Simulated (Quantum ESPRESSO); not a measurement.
## Band extrema and thermoelectric coefficients of KMgBr3 (invented, perovskite type)

Wanted: the gap, valleys, effective masses and constant-relaxation-time transport of KMgBr3 (invented, perovskite type).

Main program and level: Quantum ESPRESSO 7.5; DFT PBE, scalar-relativistic, plane waves, GBRV ultrasoft pseudopotentials.

### 1. The structure

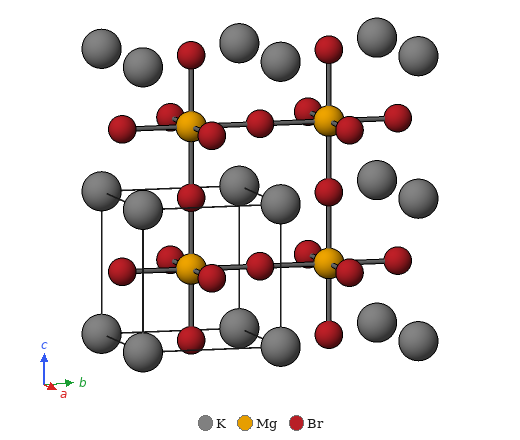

The cell as given, slightly off an axis (potassium grey, magnesium orange, bromine red). 1×2×2 cells are drawn. Some periodic images of atoms are drawn too.

### 2. A first look on a coarse mesh

A cheap first run: it tells metal from semiconductor and sets the mesh and the occupations of what follows.

File probe.in:

```
&CONTROL
  calculation = 'scf'
  prefix      = 'x'
  outdir      = './tmp'
  pseudo_dir  = './pseudo'
  tprnfor     = .true.
  tstress     = .true.
  verbosity   = 'high'
/
&SYSTEM
  ibrav       = 0
  nat         = 5
  ntyp        = 3
  ecutwfc     = 45.0
  ecutrho     = 270.0
  occupations = 'smearing'
  smearing    = 'gaussian'
  degauss     = 0.01
/
&ELECTRONS
  conv_thr         = 1.0d-07
  mixing_beta      = 0.7
  electron_maxstep = 100
/
ATOMIC_SPECIES
 K      39.0983  K.upf
 Mg     24.3050  Mg.upf
 Br     79.9040  Br.upf
CELL_PARAMETERS angstrom
     5.360000000    0.000000000    0.000000000
     0.000000000    5.360000000    0.000000000
     0.000000000    0.000000000    5.360000000
ATOMIC_POSITIONS crystal
 K      0.000000000   0.000000000   0.000000000
 Mg     0.500000000   0.500000000   0.500000000
 Br     0.500000000   0.500000000   0.000000000
 Br     0.500000000   0.000000000   0.500000000
 Br     0.000000000   0.500000000   0.500000000
K_POINTS automatic
 4 4 4 0 0 0
```

Started as:

```bash
> OMP_NUM_THREADS=1 mpirun -n 4 pw.x -nk 4 -in probe.in > probe.out
```

Output:

```text
Program PWSCF v.7.5

     This program is part of the open-source Quantum ESPRESSO suite
     for quantum simulation of materials; please cite
         "P. Giannozzi et al., J. Phys.:Condens. Matter 21 395502 (2009);
         "P. Giannozzi et al., J. Phys.:Condens. Matter 29 465901 (2017);
         "P. Giannozzi et al., J. Chem. Phys. 152 154105 (2020);
     in publications or presentations arising from this work. More details at

     Message from routine setup:
     using ibrav=0 with symmetry is DISCOURAGED, use correct ibrav instead

     G-vector sticks info
     --------------------
     sticks:   dense  smooth     PW     G-vecs:    dense   smooth      PW
     Sum        2217    1473    429                78013    42379    6667

     Using Slab Decomposition

     bravais-lattice index     =            0
     lattice parameter (alat)  =      10.1289  a.u.
     unit-cell volume          =    1039.1805 (a.u.)^3
     number of atoms/cell      =            5
     number of atomic types    =            3
     number of electrons       =        40.00
     number of Kohn-Sham states=           24
     kinetic-energy cutoff     =      45.0000  Ry
     charge density cutoff     =     270.0000  Ry
     scf convergence threshold =      1.0E-07
     mixing beta               =       0.7000
     number of iterations used =            8  plain     mixing
     Exchange-correlation=  SLA  PW   PBX  PBC
                           (   1   4   3   4   0   0   0)

     celldm(1)=  10.128932  celldm(2)=   0.000000  celldm(3)=   0.000000
     celldm(4)=   0.000000  celldm(5)=   0.000000  celldm(6)=   0.000000

     crystal axes: (cart. coord. in units of alat)
               a(1) = (   1.000000   0.000000   0.000000 )
               a(2) = (   0.000000   1.000000   0.000000 )
               a(3) = (   0.000000   0.000000   1.000000 )

     reciprocal axes: (cart. coord. in units 2 pi/alat)
               b(1) = (  1.000000  0.000000  0.000000 )
               b(2) = (  0.000000  1.000000  0.000000 )
               b(3) = (  0.000000  0.000000  1.000000 )

     PseudoPot. # 1 for K  read from file:
     ./pseudo/K.upf
     Pseudo is Ultrasoft + core correction, Zval =  9.0
     Using radial grid of  841 points,  6 beta functions with:
                l(1) =   0
                l(2) =   0
                l(3) =   1
                l(4) =   1
                l(5) =   2
                l(6) =   2
     Q(r) pseudized with  6 coefficients,  rinner =    1.500   1.500   1.500
                                                       1.500   1.500

     PseudoPot. # 2 for Mg read from file:
     ./pseudo/Mg.upf
     Pseudo is Ultrasoft, Zval = 10.0
     Using radial grid of  821 points,  7 beta functions with:
                l(1) =   0
                l(2) =   0
                l(3) =   0
                l(4) =   1
                l(5) =   1
                l(6) =   2
                l(7) =   2
     Q(r) pseudized with  8 coefficients,  rinner =    1.200   1.200   1.200
                                                       1.200   1.200

     PseudoPot. # 3 for Br read from file:
     ./pseudo/Br.upf
     Pseudo is Ultrasoft + core correction, Zval =  7.0
     Using radial grid of  879 points,  6 beta functions with:
                l(1) =   0
                l(2) =   0
                l(3) =   1
                l(4) =   1
                l(5) =   2
                l(6) =   2
     Q(r) pseudized with  8 coefficients,  rinner =    1.100   1.100   1.100
                                                       1.100   1.100

     atomic species   valence    mass     pseudopotential
     K                 9.00    39.09830     K ( 1.00)
     Mg               10.00    24.30500     Mg( 1.00)
     Br                7.00    79.90400     Br( 1.00)

     48 Sym. Ops., with inversion, found

                                    s                        frac. trans.

      isym =  1     identity

 cryst.   s( 1) = (     1          0          0      )
                  (     0          1          0      )
                  (     0          0          1      )

 cart.    s( 1) = (  1.0000000  0.0000000  0.0000000 )
                  (  0.0000000  1.0000000  0.0000000 )
                  (  0.0000000  0.0000000  1.0000000 )

      isym =  2     180 deg rotation - cart. axis [0,0,1]

 cryst.   s( 2) = (    -1          0          0      )
                  (     0         -1          0      )
                  (     0          0          1      )

 cart.    s( 2) = ( -1.0000000  0.0000000  0.0000000 )
                  (  0.0000000 -1.0000000  0.0000000 )
                  (  0.0000000  0.0000000  1.0000000 )

      isym =  3     180 deg rotation - cart. axis [0,1,0]

 cryst.   s( 3) = (    -1          0          0      )
                  (     0          1          0      )
                  (     0          0         -1      )

 cart.    s( 3) = ( -1.0000000  0.0000000  0.0000000 )
                  (  0.0000000  1.0000000  0.0000000 )
                  (  0.0000000  0.0000000 -1.0000000 )

      isym =  4     180 deg rotation - cart. axis [1,0,0]

 cryst.   s( 4) = (     1          0          0      )
                  (     0         -1          0      )
                  (     0          0         -1      )

 cart.    s( 4) = (  1.0000000  0.0000000  0.0000000 )
                  (  0.0000000 -1.0000000  0.0000000 )
                  (  0.0000000  0.0000000 -1.0000000 )

      isym =  5     180 deg rotation - cart. axis [1,1,0]

 cryst.   s( 5) = (     0          1          0      )
[...]
cart.    s( 5) = (  0.0000000  1.0000000  0.0000000 )
[...]
isym =  6     180 deg rotation - cart. axis [1,-1,0]

 cryst.   s( 6) = (     0         -1          0      )
[...]
cart.    s( 6) = (  0.0000000 -1.0000000  0.0000000 )
[...]
isym =  7      90 deg rotation - cart. axis [0,0,-1]

 cryst.   s( 7) = (     0         -1          0      )
[...]
cart.    s( 7) = (  0.0000000  1.0000000  0.0000000 )
[...]
isym =  8      90 deg rotation - cart. axis [0,0,1]

 cryst.   s( 8) = (     0          1          0      )
[...]
cart.    s( 8) = (  0.0000000 -1.0000000  0.0000000 )
[...]
isym =  9     180 deg rotation - cart. axis [1,0,1]

 cryst.   s( 9) = (     0          0          1      )
[...]
cart.    s( 9) = (  0.0000000  0.0000000  1.0000000 )
[...]
isym = 10     180 deg rotation - cart. axis [-1,0,1]

[...]
-72.7610 -39.5230 -39.5230 -39.5230 -26.5000 -11.2890 -10.7591 -10.6596
    -9.9612  -9.9612  -9.9420  -0.5468  -0.5257  -0.5257   1.2370   1.4001
     1.4001   1.4527   1.7646   1.7646   5.9423   7.3188   8.8232   9.1484

     occupation numbers
     1.0000   1.0000   1.0000   1.0000   1.0000   1.0000   1.0000   1.0000
     1.0000   1.0000   1.0000   1.0000   1.0000   1.0000   1.0000   1.0000
     1.0000   1.0000   1.0000   1.0000   0.0000   0.0000   0.0000   0.0000

          k = 0.0000 0.0000-0.5000 (  5294 PWs)   bands (ev):

   -72.7610 -39.5230 -39.5230 -39.5230 -26.4999 -11.1772 -10.8905 -10.6568
    -9.9603  -9.9603  -9.9256  -0.3905  -0.3905  -0.3732   0.6586   1.1643
     1.1643   1.3441   1.7209   1.7209   7.1816   8.6106   8.6468   9.8690

     occupation numbers
     1.0000   1.0000   1.0000   1.0000   1.0000   1.0000   1.0000   1.0000
[...]
k = 0.0000 0.2500 0.2500 (  5287 PWs)   bands (ev):

[...]
occupation numbers
[...]
k = 0.0000 0.2500-0.5000 (  5320 PWs)   bands (ev):

[...]
occupation numbers
[...]
k = 0.0000-0.5000-0.5000 (  5280 PWs)   bands (ev):

[...]
occupation numbers
[...]
k = 0.2500 0.2500 0.2500 (  5286 PWs)   bands (ev):

[...]
occupation numbers
[...]
k = 0.2500 0.2500-0.5000 (  5302 PWs)   bands (ev):

[...]
occupation numbers
[...]
k = 0.2500-0.5000-0.5000 (  5292 PWs)   bands (ev):

[...]
occupation numbers
[...]
1.0000   1.0000   1.0000   1.0000   1.0000   1.0000   1.0000   1.0000
     1.0000   1.0000   1.0000   1.0000   0.0000   0.0000   0.0000   0.0000

          k =-0.5000-0.5000-0.5000 (  5400 PWs)   bands (ev):

   -72.7610 -39.5230 -39.5230 -39.5230 -26.4996 -10.8747 -10.8747 -10.8747
    -9.9705  -9.9705  -9.9705  -2.3135   0.1371   0.1371   0.1371   1.2578
     1.2578   2.3314   2.3314   2.3314   7.6747   7.9782   7.9782   7.9782

     occupation numbers
     1.0000   1.0000   1.0000   1.0000   1.0000   1.0000   1.0000   1.0000
     1.0000   1.0000   1.0000   1.0000   1.0000   1.0000   1.0000   1.0000
     1.0000   1.0000   1.0000   1.0000   0.0000   0.0000   0.0000   0.0000

     the Fermi energy is     3.2279 ev

!    total energy              =    -323.42697532 Ry
     estimated scf accuracy    <       0.00000007 Ry
     smearing contrib. (-TS)   =      -0.00000000 Ry
     internal energy E=F+TS    =    -323.42697532 Ry

     The total energy is F=E-TS. E is the sum of the following terms:
     one-electron contribution =    -156.89262354 Ry
     hartree contribution      =      86.75410497 Ry
     xc contribution           =    -104.53357509 Ry
     ewald contribution        =    -148.75488166 Ry

     convergence has been achieved in   6 iterations

     Forces acting on atoms (cartesian axes, Ry/au):

     atom    1 type  1   force =     0.00000000    0.00000000    0.00000000
     atom    2 type  2   force =     0.00000000    0.00000000    0.00000000
     atom    3 type  3   force =     0.00000000    0.00000000    0.00000000
     atom    4 type  3   force =     0.00000000    0.00000000    0.00000000
     atom    5 type  3   force =     0.00000000    0.00000000    0.00000000
     The non-local contrib.  to forces
     atom    1 type  1   force =     0.00000000    0.00000000    0.00000000
     atom    2 type  2   force =     0.00000000    0.00000000    0.00000000
     atom    3 type  3   force =     0.00000000    0.00000000    0.00000000
     atom    4 type  3   force =     0.00000000    0.00000000    0.00000000
     atom    5 type  3   force =     0.00000000    0.00000000    0.00000000
     The ionic contribution  to forces
     atom    1 type  1   force =    -0.00000000   -0.00000000   -0.00000000
     atom    2 type  2   force =     0.00000000    0.00000000    0.00000000
     atom    3 type  3   force =     0.00000000    0.00000000   -0.00000000
     atom    4 type  3   force =     0.00000000   -0.00000000    0.00000000
     atom    5 type  3   force =    -0.00000000    0.00000000    0.00000000
     The local contribution  to forces
     atom    1 type  1   force =     0.00000000    0.00000000    0.00000000
[...]
The core correction contribution to forces
[...]
The Hubbard contrib.    to forces
[...]
atom    3 type  3   force =     0.00000000    0.00000000    0.00000000
     atom    4 type  3   force =     0.00000000    0.00000000    0.00000000
     atom    5 type  3   force =     0.00000000    0.00000000    0.00000000
     The SCF correction term to forces
     atom    1 type  1   force =     0.00000000   -0.00000000    0.00000000
     atom    2 type  2   force =    -0.00000000   -0.00000000    0.00000000
     atom    3 type  3   force =     0.00000000   -0.00000000    0.00000000
     atom    4 type  3   force =    -0.00000000   -0.00000000    0.00000000
     atom    5 type  3   force =     0.00000000    0.00000000   -0.00000000

     Total force =     0.000000     Total SCF correction =     0.000000

     Computing stress (Cartesian axis) and pressure

          total   stress  (Ry/bohr**3)                   (kbar)     P=       -0.62
  -0.00000424   0.00000000   0.00000000           -0.62        0.00        0.00
   0.00000000  -0.00000424   0.00000000            0.00       -0.62        0.00
   0.00000000   0.00000000  -0.00000424            0.00        0.00       -0.62

     kinetic stress (kbar)   5738.34      0.00      0.00
                                0.00   5738.34      0.00
                                0.00      0.00   5738.34

     local   stress (kbar)   -619.38     -0.00      0.00
                               -0.00   -619.38      0.00
                                0.00      0.00   -619.38

     nonloc. stress (kbar)     63.85      0.00      0.00
                                0.00     63.85      0.00
                                0.00      0.00     63.85

     hartree stress (kbar)   4093.60     -0.00      0.00
                               -0.00   4093.60      0.00
                                0.00      0.00   4093.60

     exc-cor stress (kbar)   6528.58     -0.00      0.00
                               -0.00   6528.58      0.00
                                0.00      0.00   6528.58

     corecor stress (kbar)  -8786.43     -0.00     -0.00
                               -0.00  -8786.43     -0.00
                               -0.00     -0.00  -8786.43

     ewald   stress (kbar)  -7019.18     -0.00      0.00
                               -0.00  -7019.18      0.00
                                0.00      0.00  -7019.18

     hubbard stress (kbar)      0.00      0.00      0.00
                                0.00      0.00      0.00
                                0.00      0.00      0.00

     DFT-D   stress (kbar)      0.00      0.00      0.00
[...]
XDM     stress (kbar)      0.00      0.00      0.00
[...]
dft-nl  stress (kbar)      0.00      0.00      0.00
                                0.00      0.00      0.00
                                0.00      0.00      0.00

     TS-vdW  stress (kbar)      0.00      0.00      0.00
                                0.00      0.00      0.00
                                0.00      0.00      0.00

     MDB     stress (kbar)      0.00      0.00      0.00
                                0.00      0.00      0.00
                                0.00      0.00      0.00

     3D-RISM stress (kbar)      0.00      0.00      0.00
                                0.00      0.00      0.00
                                0.00      0.00      0.00

     Writing all to output data dir ./tmp/x.save/ :
     XML data file, charge density, pseudopotentials, collected wavefunctions

   JOB DONE.
```

Run time: 19 s. Hardware: 4 MPI ranks of Intel Xeon Platinum 8488C (Sapphire Rapids), shared host; peak memory 0.16 GiB; 75 s of CPU time.

A gap read on the k-mesh alone can miss the band edges.

Numbers from this step:

```
free energy                  : -4400.4482 eV
energy per atom              : -880.0896 eV
volume per atom              : 30.80 Å³
pressure                     : -0.062 GPa
gap on the ground-state mesh : 2.652 eV
```

The cell starts near rest (-0.1 GPa), and the mesh shows a gap of 2.65 eV.

(Continued in part 2 of 6.)

[Launcher and loader lines and one remark on files are left out of these logs.]

[Logs are printed without paths, hosts, clocks, repeated set-up lines and the standing remarks that a program may print on its own settings, such as how far it seeks lower states.]

[Hosts, paths, dates, database ids (printed as entryN), source tags and the programs' standing remarks are cut or masked in the printed files.]
